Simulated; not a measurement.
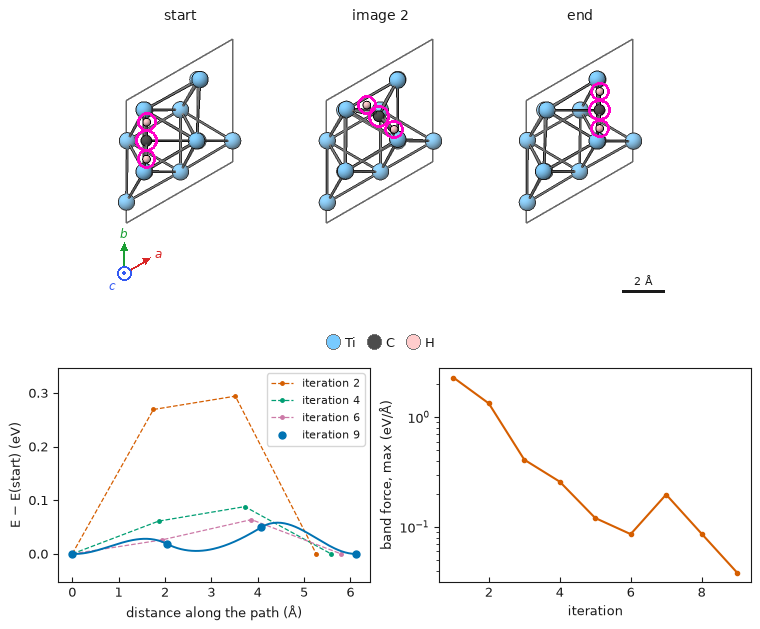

NEB run on CH2 on Ti(0001) (15 atoms in the cell). Images are numbered from 0 (start) to 3 (end). The plot follows the band through its iterations. Style: ball-and-stick. Shown: the simulation cell, with the vacuum cut short (origin moved), along the c axis. The atoms that move most are ringed. Bonds to atoms that aren't drawn are left out.

Method: DFT PBE, scalar-relativistic, plane waves, PAW. Set-up: plane-wave cutoff 420 eV; k-point mesh 4 × 4 × 1; Gaussian smearing 0.05 eV; 4 atoms held fixed; 2 movable images; no climbing image; force threshold 0.05 eV/Å; iteration limit 50.

> Judge this run.

The run is converged, with reservations. The band converged in 9 iterations. The largest component of the band force went from 2.3 to 0.038 eV/Å. No image climbed, so unless symmetry puts the highest image on the saddle point, the true maximum along this path can be higher. So few images resolve the path coarsely. The first iteration put the highest image at 0.625 eV. The two ends have the same energy, and the highest point, image 2, lies 0.050 eV above the start.

Limits of the set-up: the periodic images lie only 5.9 Å apart, so the values are limited by the cell's size.

The run took 3.1 min on 4 threads of Intel(R) Xeon(R) Platinum 8259CL CPU @ 2.50GHz (Skylake/Cascade Lake) (shared host), peak memory 2.2 GiB.
